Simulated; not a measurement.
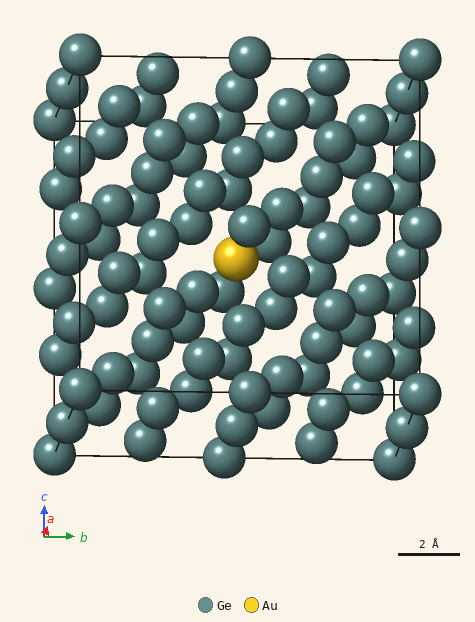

**Figure 1.** The starting structure (spheres-only view of the cell of the calculation, seen at an oblique angle).

## Geometry relaxation of Ge63Au (part 1 of 2)

System: Ge63Au (defect cell, 64 atoms in the cell).
Method: DFT, PBEsol, PAW, plane waves.

**Log**
```
Pseudopotentials: kind: paw
Functional definition: PBEsol
  exchange = pbesol_x
  correlation = pbesol_c
Crystal: 64 atoms, lattice volume = 1462.593 Å³
Basis set: ecut = 420 eV, 28425 PW (Γ), exchange–correlation on 160×160×160 points (8 copies of the dense FFT grid, shifted against one another)
Bands: 542, of which v1, the nominal top of the filled ones, is band 451 counted from 1 (450 counted from 0)
Symmetry: 1 space group operations
k-points: 1
Non-local potential: Ge, projectors of the file, l = 0: 2, l = 1: 2, l = 2: 3, l = 3: 1
Non-local potential: Au, projectors of the file, l = 0: 3, l = 1: 2, l = 2: 2, l = 3: 1
PAW form: soft (Blöchl's): semilocal exchange-correlation on the pseudo side does not see the compensation charge
PAW frozen core: Ge, regenerated for the run's functional, and the local potential with it (the file was generated under x = pbe(κ = 0.804, μ = 0.2195149727645171), c = pbe(β = 0.06672455060314922))
PAW frozen core: Au, regenerated for the run's functional, and the local potential with it (the file was generated under x = pbe(κ = 0.804, μ = 0.2195149727645171), c = pbe(β = 0.06672455060314922))
PAW one-centre angular grid: Ge, 590 points (default); XC on 64 Gauss nodes
PAW one-centre angular grid: Au, 590 points (default); XC on 64 Gauss nodes
Initial density: superposition of atomic densities (chi_scale 0.1, normalization cell, long waves kept (reshape's long-wave potential 0.34 eV rms))
Starting moments: Σ|m| = 1 μB on 5 of 64 sites
Initial wavefunctions: pseudopotential atomic-orbital guess
Functional: x = pbesol(κ = 0.804, μ = 0.12345679012345678), c = pbesol(β = 0.046)
SCF iter   1: F=—  HF=-281003.254496 eV  |F-HF|=—  |Δ(HF+E_count)|=         —  Δρ=5.28e-2 (↑5.28e-2 ↓5.08e-2)  dr2=5.60e2  dr2_m=3.28e-1  M=0.197 μB ∫|m|=0.242 μB  β_m=0.30  ethr=3.10e-3  ⟨swp⟩=6.0  Hψ=3620  notcnv=0
preconditioner: auto → Resta (q_TF=auto, 2.517 Å⁻¹)  ε∞=2.7  [insulator: Δε(μ)=0.057 eV  Ē_g=22.212 eV  σ=0.010 eV  W_gap=0.54  n_scr=388 (ndim 8)  ℏωp=29.0 eV  f_vac=0.000  D(μ)=68.75/eV (n_scr^D=618)  ε∞_Penn≈2.7]
spin=Collinear: Resta preconditioning applied to the charge; magnetization (m = ρ↑ − ρ↓) channel mixes plain (no charge-response kernel on spin).
SCF iter   2: F=—  HF=-280998.451890 eV  |F-HF|=—  |Δ(HF+E_count)|=    4.80e0  Δρ=2.45e-2 (↑2.26e-2 ↓2.45e-2)  dr2=1.23e2  dr2_m=1.67e-1  M=0.098 μB ∫|m|=0.123 μB  β_m=0.30  ethr=3.10e-3  ⟨swp⟩=5.0  Hψ=2458  notcnv=0  defer=170
preconditioner: auto → Kerker (q_TF=auto, 2.517 Å⁻¹)  [metal: Δε(μ)=0.004 eV  Ē_g=22.295 eV  σ=0.010 eV  W_gap=0.09  n_scr=388 (ndim 8)  ℏωp=29.0 eV  f_vac=0.001  D(μ)=55.27/eV (n_scr^D=460)]
spin=Collinear: Kerker preconditioning applied to the charge; magnetization (m = ρ↑ − ρ↓) channel mixes plain (no charge-response kernel on spin).
SCF iter   3: F=—  HF=-280983.109443 eV  |F-HF|=—  |Δ(HF+E_count)|=    1.53e1  Δρ=1.63e-2 (↑1.52e-2 ↓1.63e-2)  dr2=4.48e1  dr2_m=8.18e-2  M=0.176 μB ∫|m|=0.183 μB  β_m=0.30  ethr=3.10e-3  ⟨swp⟩=5.0  Hψ=2180  notcnv=0  defer=170
SCF iter   4: F=—  HF=-280986.447040 eV  |F-HF|=—  |Δ(HF+E_count)|=    3.34e0  Δρ=2.51e-2 (↑2.51e-2 ↓2.50e-2)  dr2=1.34e2  dr2_m=4.02e-2  M=0.282 μB ∫|m|=0.302 μB  β_m=0.30  ethr=3.10e-3  ⟨swp⟩=4.0  Hψ=3150  notcnv=0  defer=156
SCF iter   5: F=—  HF=-280976.095959 eV  |F-HF|=—  |Δ(HF+E_count)|=    1.04e1  Δρ=4.50e-3 (↑4.04e-3 ↓4.50e-3)  dr2=1.80e0  dr2_m=2.04e-2  M=0.317 μB ∫|m|=0.319 μB  β_m=0.30  ethr=3.10e-3  ⟨swp⟩=3.0  Hψ=2319  notcnv=0  defer=164
SCF iter   6: F=—  HF=-280976.619853 eV  |F-HF|=—  |Δ(HF+E_count)|=   5.24e-1  Δρ=5.56e-3 (↑5.08e-3 ↓5.56e-3)  dr2=4.98e0  dr2_m=1.03e-2  M=0.370 μB ∫|m|=0.372 μB  β_m=0.30  ethr=2.00e-4  ⟨swp⟩=3.0  Hψ=2172  notcnv=0  defer=170
Mixer restart at iter 6: flushing history
spin-set hold released at iteration 6 (site moments contracting): the magnetisation degrees of freedom join the quasi-Newton model from the next iteration; the mixer history was flushed
SCF iter   7: F=—  HF=-280976.150228 eV  |F-HF|=—  |Δ(HF+E_count)|=   4.70e-1  Δρ=3.45e-3 (↑3.23e-3 ↓3.45e-3)  dr2=2.48e0  dr2_m=5.19e-3  M=0.466 μB ∫|m|=0.467 μB  β_m=0.54  ethr=2.00e-4  ⟨swp⟩=2.0  Hψ=1826  notcnv=0  defer=170
SCF iter   8: F=—  HF=-280975.825062 eV  |F-HF|=—  |Δ(HF+E_count)|=   3.25e-1  Δρ=1.21e-3 (↑1.21e-3 ↓1.21e-3)  dr2=2.91e-1  dr2_m=1.63e-3  M=0.824 μB ∫|m|=0.830 μB  β_m=0.77  ethr=2.00e-4  ⟨swp⟩=3.0  Hψ=2162  notcnv=0  defer=170
preconditioner: auto → Resta (q_TF=auto, 2.517 Å⁻¹)  ε∞=2.7  [insulator: Δε(μ)=0.629 eV  Ē_g=22.250 eV  σ=0.010 eV  W_gap=0.51  n_scr=388 (ndim 8)  ℏωp=29.0 eV  f_vac=0.038  D(μ)=57.83/eV (n_scr^D=460)  ε∞_Penn≈2.7]
spin=Collinear: Resta preconditioning applied to the charge; magnetization (m = ρ↑ − ρ↓) channel mixes plain (no charge-response kernel on spin).
SCF iter   9: F=—  HF=-280975.821297 eV  |F-HF|=—  |Δ(HF+E_count)|=   3.76e-3  Δρ=6.26e-4 (↑6.09e-4 ↓6.26e-4)  dr2=1.12e-1  dr2_m=2.57e-4  M=0.995 μB ∫|m|=1.023 μB  β_m=0.66  ethr=3.23e-5  ⟨swp⟩=2.0  Hψ=2162  notcnv=0  defer=170
SCF iter  10: F=—  HF=-280975.810061 eV  |F-HF|=—  |Δ(HF+E_count)|=   1.12e-2  Δρ=3.19e-4 (↑3.19e-4 ↓2.49e-4)  dr2=2.59e-2  dr2_m=1.36e-4  M=0.995 μB ∫|m|=1.024 μB  β_m=0.64  ethr=1.24e-5  ⟨swp⟩=3.0  Hψ=1132  notcnv=0  defer=170
SCF iter  11: F=—  HF=-280975.811109 eV  |F-HF|=—  |Δ(HF+E_count)|=   1.05e-3  Δρ=1.94e-4 (↑1.94e-4 ↓9.59e-5)  dr2=6.02e-3  dr2_m=7.62e-5  M=0.997 μB ∫|m|=1.032 μB  β_m=0.52  ethr=2.88e-6  ⟨swp⟩=2.0  Hψ=1128  notcnv=0  defer=170
SCF iter  12: F=—  HF=-280975.809047 eV  |F-HF|=—  |Δ(HF+E_count)|=   2.06e-3  Δρ=7.97e-5 (↑7.97e-5 ↓6.65e-5)  dr2=6.12e-4  dr2_m=1.04e-5  M=0.998 μB ∫|m|=1.035 μB  β_m=0.53  ethr=6.68e-7  ⟨swp⟩=2.0  Hψ=1213  notcnv=0  defer=170
SCF iter  13: F=—  HF=-280975.809053 eV  |F-HF|=—  |Δ(HF+E_count)|=   5.93e-6  Δρ=2.23e-5 (↑2.21e-5 ↓2.23e-5)  dr2=3.87e-5  dr2_m=1.23e-6  M=0.998 μB ∫|m|=1.034 μB  β_m=0.57  ethr=6.79e-8  ⟨swp⟩=2.0  Hψ=1116  notcnv=0  defer=170
SCF iter  14: F=-280975.809071 eV  HF=-280975.809078 eV  |F-HF|=6.63e-6  |Δ(HF+E_count)|=   2.46e-5  Δρ=1.21e-5 (↑1.21e-5 ↓1.13e-5)  dr2=1.48e-5  dr2_m=3.38e-7  M=0.998 μB ∫|m|=1.034 μB  ethr=2.50e-9  ⟨swp⟩=17.0  Hψ=11467  notcnv=0
SCF 1 converged in 14 iterations: F = -280975.809071 eV  dr2 = 1.48e-5
  greatest PAW one-centre occupation: 1.001 electrons in one spin orbital (limit 2), on the Au atom at site 63 (counted from 0), in its partial waves of l = 0
relax step   1: F+E_penalty+E_count = -280975.80907113 eV  Δ(F+E_penalty+E_count) = +0.000e0 eV  max|allowed force component| = 7.224e-1 eV/Å  Δτ_max = 0.0000 Å  (14 SCF iters, dr2 threshold 2.25e-5 eV, accepted)
Initial density: handed on by an earlier stage of this run
Starting moments: Σ|m| = 1 μB on 5 of 64 sites; this step starts from the density that it was given
Initial wavefunctions: those handed on with the density
iter 1 solved again at ethr=1.04e-5 eV; its pass at ethr=3.10e-3 eV (dr2=9.36e-2 eV) is discarded
SCF iter   1: F=—  HF=-280976.252178 eV  |F-HF|=—  |Δ(HF+E_count)|=         —  Δρ=1.79e-3 (↑1.70e-3 ↓1.79e-3)  dr2=9.64e-2  dr2_m=3.14e-3  M=0.998 μB ∫|m|=1.034 μB  β_m=0.30  ethr=1.04e-5  ⟨swp⟩=2.0  Hψ=3056  notcnv=0  defer=170
preconditioner: auto → Kerker (q_TF=auto, 2.517 Å⁻¹)  [metal: Δε(μ)=0.006 eV  Ē_g=22.218 eV  σ=0.010 eV  W_gap=0.16  n_scr=388 (ndim 8)  ℏωp=29.0 eV  f_vac=0.059  D(μ)=48.84/eV (n_scr^D=364)]
spin=Collinear: Kerker preconditioning applied to the charge; magnetization (m = ρ↑ − ρ↓) channel mixes plain (no charge-response kernel on spin).
SCF iter   2: F=—  HF=-280976.247918 eV  |F-HF|=—  |Δ(HF+E_count)|=   4.26e-3  Δρ=1.31e-3 (↑1.25e-3 ↓1.31e-3)  dr2=5.69e-2  dr2_m=1.54e-3  M=0.998 μB ∫|m|=1.034 μB  β_m=0.65  ethr=1.04e-5  ⟨swp⟩=2.0  Hψ=920  notcnv=0  defer=170
SCF iter   3: F=—  HF=-280976.242167 eV  |F-HF|=—  |Δ(HF+E_count)|=   5.75e-3  Δρ=1.53e-4 (↑1.53e-4 ↓1.46e-4)  dr2=2.61e-3  dr2_m=2.03e-5  M=0.998 μB ∫|m|=1.034 μB  β_m=0.78  ethr=6.32e-6  ⟨swp⟩=3.0  Hψ=1828  notcnv=0  defer=170
relax step   2: F+E_penalty+E_count = -280976.23971031 eV  Δ(F+E_penalty+E_count) = -4.306e-1 eV  max|allowed force component| = 7.780e-2 eV/Å  Δτ_max = 0.0962 Å  (7 SCF iters, dr2 threshold 3.26e-5 eV, accepted)
preconditioner: auto → Kerker (q_TF=auto, 2.517 Å⁻¹)  [metal: Δε(μ)=0.001 eV  Ē_g=22.209 eV  σ=0.010 eV  W_gap=0.02  n_scr=388 (ndim 8)  ℏωp=29.0 eV  f_vac=0.059  D(μ)=50.10/eV (n_scr^D=388)]
spin=Collinear: Kerker preconditioning applied to the charge; magnetization (m = ρ↑ − ρ↓) channel mixes plain (no charge-response kernel on spin).
SCF iter   3: F=—  HF=-280976.252207 eV  |F-HF|=—  |Δ(HF+E_count)|=   5.49e-4  Δρ=4.15e-5 (↑4.15e-5 ↓4.06e-5)  dr2=1.73e-4  dr2_m=1.99e-6  M=0.998 μB ∫|m|=1.035 μB  β_m=0.82  ethr=6.25e-7  ⟨swp⟩=2.0  Hψ=1814  notcnv=0  defer=170
SCF iter   4: F=—  HF=-280976.250596 eV  |F-HF|=—  |Δ(HF+E_count)|=   1.61e-3  Δρ=1.65e-5 (↑1.65e-5 ↓1.56e-5)  dr2=4.39e-5  dr2_m=1.21e-7  M=0.998 μB ∫|m|=1.035 μB  β_m=0.74  ethr=1.92e-8  ⟨swp⟩=2.0  Hψ=1814  notcnv=0  defer=170
SCF iter   5: F=—  HF=-280976.252125 eV  |F-HF|=—  |Δ(HF+E_count)|=   1.53e-3  Δρ=8.04e-6 (↑8.04e-6 ↓7.98e-6)  dr2=1.95e-5  dr2_m=5.96e-9  M=0.998 μB ∫|m|=1.035 μB  β_m=0.85  ethr=4.88e-9  ⟨swp⟩=2.0  Hψ=1808  notcnv=0  defer=170
SCF iter   6: F=—  HF=-280976.252122 eV  |F-HF|=—  |Δ(HF+E_count)|=   2.99e-6  Δρ=4.38e-6 (↑4.38e-6 ↓4.34e-6)  dr2=5.38e-6  dr2_m=1.93e-9  M=0.998 μB ∫|m|=1.035 μB  β_m=0.92  ethr=2.17e-9  ⟨swp⟩=2.0  Hψ=1116  notcnv=0  defer=170
SCF iter   7: F=—  HF=-280976.252121 eV  |F-HF|=—  |Δ(HF+E_count)|=   1.00e-6  Δρ=1.99e-6 (↑1.99e-6 ↓1.91e-6)  dr2=5.58e-7  dr2_m=1.69e-9  M=0.998 μB ∫|m|=1.035 μB  β_m=0.96  ethr=5.98e-10  ⟨swp⟩=2.0  Hψ=1814  notcnv=0  defer=170
SCF iter   8: F=—  HF=-280976.252121 eV  |F-HF|=—  |Δ(HF+E_count)|=   8.79e-9  Δρ=1.18e-6 (↑1.15e-6 ↓1.18e-6)  dr2=1.62e-7  dr2_m=1.70e-10  M=0.998 μB ∫|m|=1.035 μB  β_m=0.89  ethr=6.19e-11  ⟨swp⟩=2.0  Hψ=1818  notcnv=0  defer=170
SCF iter   9: F=-280976.252121 eV  HF=-280976.252121 eV  |F-HF|=1.02e-8  |Δ(HF+E_count)|=   2.37e-8  Δρ=4.40e-7 (↑4.40e-7 ↓4.15e-7)  dr2=2.17e-8  dr2_m=7.82e-11  M=0.998 μB ∫|m|=1.035 μB  ethr=1.11e-11  ⟨swp⟩=14.5  Hψ=6906  notcnv=0
SCF 3 converged in 9 iterations: F = -280976.252121 eV  dr2 = 2.17e-8
relax step   3: F+E_penalty+E_count = -280976.25212109 eV  Δ(F+E_penalty+E_count) = -1.241e-2 eV  max|allowed force component| = 3.305e-2 eV/Å  Δτ_max = 0.0191 Å  (9 SCF iters, accepted)
SCF iter   1: F=—  HF=-280976.252766 eV  |F-HF|=—  |Δ(HF+E_count)|=         —  Δρ=2.82e-4 (↑2.71e-4 ↓2.82e-4)  dr2=4.27e-3  dr2_m=1.99e-4  M=0.998 μB ∫|m|=1.035 μB  β_m=0.30  ethr=1.52e-6  ⟨swp⟩=3.0  Hψ=2326  notcnv=0  defer=170
preconditioner: auto → Kerker (q_TF=auto, 2.517 Å⁻¹)  [metal: Δε(μ)=0.005 eV  Ē_g=22.208 eV  σ=0.010 eV  W_gap=0.12  n_scr=388 (ndim 8)  ℏωp=29.0 eV  f_vac=0.059  D(μ)=49.43/eV (n_scr^D=364)]
spin=Collinear: Kerker preconditioning applied to the charge; magnetization (m = ρ↑ − ρ↓) channel mixes plain (no charge-response kernel on spin).
SCF iter   2: F=—  HF=-280976.252242 eV  |F-HF|=—  |Δ(HF+E_count)|=   5.24e-4  Δρ=2.03e-4 (↑1.95e-4 ↓2.03e-4)  dr2=2.33e-3  dr2_m=9.80e-5  M=0.998 μB ∫|m|=1.035 μB  β_m=0.65  ethr=4.74e-7  ⟨swp⟩=2.0  Hψ=1766  notcnv=0  defer=170
SCF iter   3: F=—  HF=-280976.253245 eV  |F-HF|=—  |Δ(HF+E_count)|=   1.00e-3  Δρ=2.08e-5 (↑2.08e-5 ↓2.03e-5)  dr2=6.63e-5  dr2_m=1.86e-7  M=0.998 μB ∫|m|=1.035 μB  β_m=0.78  ethr=2.59e-7  ⟨swp⟩=3.0  Hψ=1825  notcnv=0  defer=170
SCF iter   4: F=—  HF=-280976.253236 eV  |F-HF|=—  |Δ(HF+E_count)|=   9.54e-6  Δρ=1.23e-5 (↑1.23e-5 ↓8.97e-6)  dr2=2.54e-5  dr2_m=3.02e-7  M=0.998 μB ∫|m|=1.035 μB  β_m=0.77  ethr=7.36e-9  ⟨swp⟩=2.0  Hψ=1816  notcnv=0  defer=170
SCF iter   5: F=—  HF=-280976.253232 eV  |F-HF|=—  |Δ(HF+E_count)|=   3.39e-6  Δρ=4.88e-6 (↑4.88e-6 ↓4.38e-6)  dr2=1.02e-5  dr2_m=1.99e-8  M=0.998 μB ∫|m|=1.035 μB  β_m=0.87  ethr=2.82e-9  ⟨swp⟩=2.0  Hψ=1814  notcnv=0  defer=170
SCF iter   6: F=—  HF=-280976.253232 eV  |F-HF|=—  |Δ(HF+E_count)|=   9.18e-7  Δρ=3.59e-6 (↑3.59e-6 ↓3.21e-6)  dr2=3.03e-6  dr2_m=1.02e-8  M=0.998 μB ∫|m|=1.035 μB  β_m=0.80  ethr=1.13e-9  ⟨swp⟩=2.0  Hψ=1817  notcnv=0  defer=170
SCF iter   7: F=—  HF=-280976.253231 eV  |F-HF|=—  |Δ(HF+E_count)|=   5.15e-7  Δρ=1.85e-6 (↑1.85e-6 ↓1.37e-6)  dr2=4.97e-7  dr2_m=6.89e-9  M=0.998 μB ∫|m|=1.035 μB  β_m=0.88  ethr=3.36e-10  ⟨swp⟩=2.0  Hψ=1818  notcnv=0  defer=170
SCF iter   8: F=—  HF=-280976.253231 eV  |F-HF|=—  |Δ(HF+E_count)|=   1.76e-8  Δρ=1.04e-6 (↑1.04e-6 ↓6.57e-7)  dr2=1.37e-7  dr2_m=2.75e-9  M=0.998 μB ∫|m|=1.035 μB  β_m=0.94  ethr=5.51e-11  ⟨swp⟩=2.0  Hψ=1816  notcnv=0  defer=170
SCF iter   9: F=-280976.253231 eV  HF=-280976.253231 eV  |F-HF|=1.22e-8  |Δ(HF+E_count)|=   8.79e-9  Δρ=3.11e-7 (↑3.11e-7 ↓3.01e-7)  dr2=1.29e-8  dr2_m=6.88e-11  M=0.998 μB ∫|m|=1.035 μB  ethr=1.11e-11  ⟨swp⟩=13.0  Hψ=6813  notcnv=0
SCF 4 converged in 9 iterations: F = -280976.253231 eV  dr2 = 1.29e-8
relax step   4: F+E_penalty+E_count = -280976.25323101 eV  Δ(F+E_penalty+E_count) = -1.110e-3 eV  max|allowed force component| = 1.845e-2 eV/Å  Δτ_max = 0.0128 Å  (9 SCF iters, accepted)
```

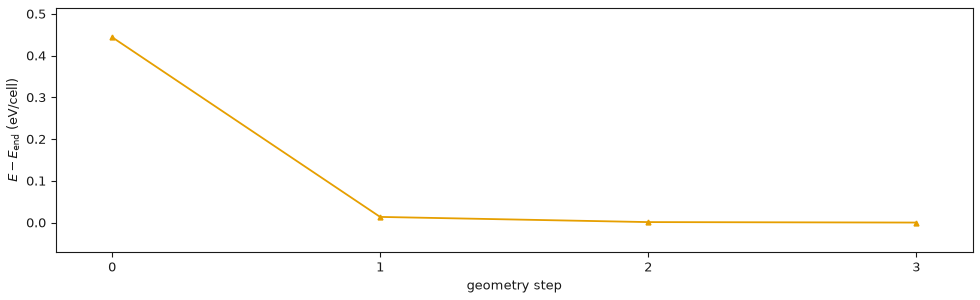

**Figure 2.** Progress of the relaxation, step by step (the first geometry is step 0 here and step 1 in the log).

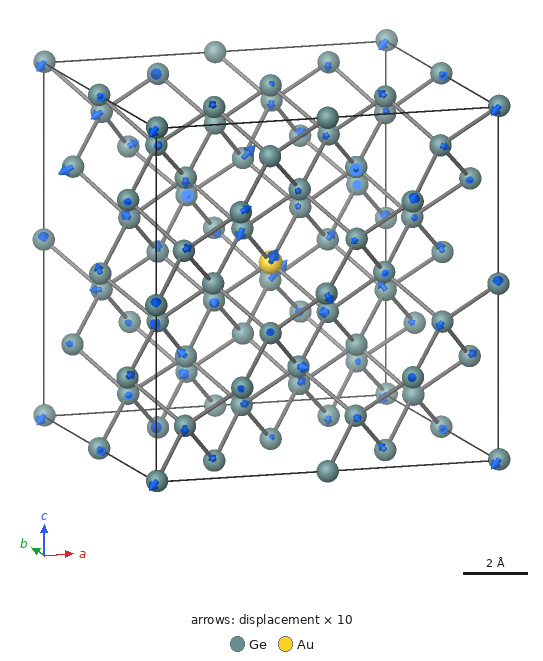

**Figure 3.** The starting structure with the displacements as blue arrows, magnified 10 times (ball-and-stick view of the cell of the calculation, seen slightly off an axis). The energy falls by 0.444 eV per cell of the calculation in 3 geometry steps. The largest force component goes from 0.72 to 0.018 eV/Å. The atom that moves furthest is Ge62 (0.090 Å). Largest moves by element: Ge 0.090 Å, Au 0.063 Å. The lattice vectors keep their values. Among the contacts that change: Ge55–Ge63 2.513 → 2.435 Å, Ge10–Ge18 2.532 → 2.458 Å, Ge2–Ge31 2.503 → 2.434 Å, Ge27–Ge55 2.394 → 2.460 Å. Among the angles that change: Ge52–Ge60–Au64 108.3° → 112.0°, Ge26–Ge54–Ge62 106.6° → 109.6°, Ge17–Ge25–Au64 109.2° → 112.2°. (Atoms are counted from 1 in the order of the input.)

```
SCF converged after 9 iterations
Magnetization: 0.9978 μB (450.9989 up, 450.0011 down)
Absolute magnetization: 1.0402 μB (∫|ρ↑−ρ↓|, with the PAW one-centre terms)
Spin contamination: 0.0025 ħ² per cell (⟨S²⟩ above its minimum at these occupations)
Per-site moments (μB) at R_I (Å): [(0.0023512210245628016, 1.0132476344798287), (0.010807656166855958, 1.0041445732756826), (0.010113390882099761, 1.0040247405075688), (0.0005285905996197325, 1.0129049189850534), (0.009595020051810477, 1.0041781183170644), (0.0005889945523339084, 1.0128477665378264), (0.0006712593114324068, 1.0128516974515338), (0.005055612050175082, 1.0132476344798287), (0.005803
Free energy (F): -280976.253231 eV
Harris-Foulkes:  -280976.253231 eV  (|F-HF|=1.22e-8)
Internal energy: -280976.239353 eV  (E = F + TS)
E sigma→0 (E₀):  -280976.246292 eV
Entropy (-TS):   -0.013878 eV (-0.217 meV/atom)
Fermi energy:    8.522188 eV
--- Per-component energies (eV) ---
  E_band       = -10007.633766
  E_kinetic    = 7626.479262
  E_local      = -158863.163645  (includes V_loc(G=0)·N_el)
  E_nonlocal   = 26538.459687
  E_hartree    = 69565.397470
  E_xc         = -4948.159326
  E_vxc        = -4350.649823  (∫ρ·V_xc dr)
  E_paw        = -134243.229550  (= ΣΔE_a)
  E_vpaw       = -20089.586064  (= ΣTr[D̂ρ^β])
  E_aug_tail   = 0.026553  (compensation charges beyond the density's cutoff)
  E_ewald      = -86710.189265
  E_core_change = 58.139461  (= ΣΔE_core)
  E_smearing   = -0.013878  (= −TS)
  E_closure    = 0.000000  (closes the sum)
  Σ components = -280976.253231   (vs F -280976.253231, Δ=0.00e0)
--- Forces (eV/Å), atoms counted from 1 ---
  atom   1  Ge     0.00114684    -0.00134566    -0.00092776
  atom   2  Ge     0.00048590     0.00165103    -0.00449277
  atom   3  Ge     0.00156166    -0.00022830     0.00097788
  atom   4  Ge     0.00003113    -0.00072720     0.00059838
  atom   5  Ge     0.00606887    -0.00055931    -0.00075219
  atom   6  Ge     0.00318248     0.00122063    -0.00036787
  atom   7  Ge     0.00171248     0.00245856    -0.00120115
  atom   8  Ge    -0.00280738     0.00008482     0.00145005
  atom   9  Ge     0.00167493     0.00081705     0.00508333
  atom  10  Ge     0.00163187     0.00313930     0.00219663
  atom  11  Ge    -0.00155985     0.00179048     0.00103599
  atom  12  Ge    -0.00105367     0.00373179     0.00218739
  atom  13  Ge     0.00281552    -0.00179704     0.00197445
  atom  14  Ge    -0.00277702    -0.00054580     0.00049760
  atom  15  Ge    -0.00210977     0.00356659     0.00709463
  atom  16  Ge     0.00446637     0.00155605    -0.00161529
  atom  17  Ge    -0.00219370     0.00164455    -0.00522639
  atom  18  Ge    -0.00086362    -0.00092565    -0.00169492
  atom  19  Ge    -0.00033253     0.00166502    -0.00953843
  atom  20  Ge     0.00240515    -0.00278887    -0.00442701
  atom  21  Ge     0.00372857    -0.00404923    -0.00657340
  atom  22  Ge     0.00213451     0.00384013     0.00095304
  atom  23  Ge    -0.00242471    -0.00214289    -0.00407105
  atom  24  Ge    -0.00275914    -0.00113032     0.00324337
  atom  25  Ge    -0.00981858     0.00320952     0.00000763
  atom  26  Ge    -0.00584615     0.00163554     0.00087840
  atom  27  Ge     0.00268824    -0.00343456     0.00255840
  atom  28  Ge     0.00182208     0.00058450     0.00129815
  atom  29  Ge    -0.00071006     0.00142330     0.00020570
  atom  30  Ge     0.00023633     0.00063874     0.00025286
  atom  31  Ge     0.00223414     0.00337752    -0.00018346
  atom  32  Ge    -0.00270793    -0.00287015    -0.00243555
  atom  33  Ge    -0.00174495    -0.00208942    -0.00485316
  atom  34  Ge     0.00080500    -0.00080887    -0.00485688
  atom  35  Ge     0.00158012     0.00030525    -0.00269317
  atom  36  Ge     0.00099643    -0.00235752    -0.00114752
  atom  37  Ge    -0.00251314    -0.00030383    -0.00090975
  atom  38  Ge     0.00252011    -0.00001382    -0.00292296
  atom  39  Ge    -0.00299964    -0.00394684    -0.00212266
  atom  40  Ge    -0.00231302     0.00039299     0.00042859
  atom  41  Ge    -0.00741546     0.00110387     0.00362606
  atom  42  Ge    -0.01282315    -0.00287436     0.01405527
  atom  43  Ge     0.00094771    -0.00324507     0.00085019
  atom  44  Ge     0.00190640    -0.00025058     0.00800370
```

Cost: a run of the PBEsol relaxation behind this (64 atoms in its input) needed 34 s (wall time) on one NVIDIA H100 GPU, with 11 threads of AMD EPYC 7R13. The command was `dft run in.yaml --threads 11 --pin off --max-ram 161500MiB --runs-dir r --events-out ev --progress --plain --backend cuda --devices 0, --max-vram 75GiB`. The host was shared, so the time is rough. The program was a development build.
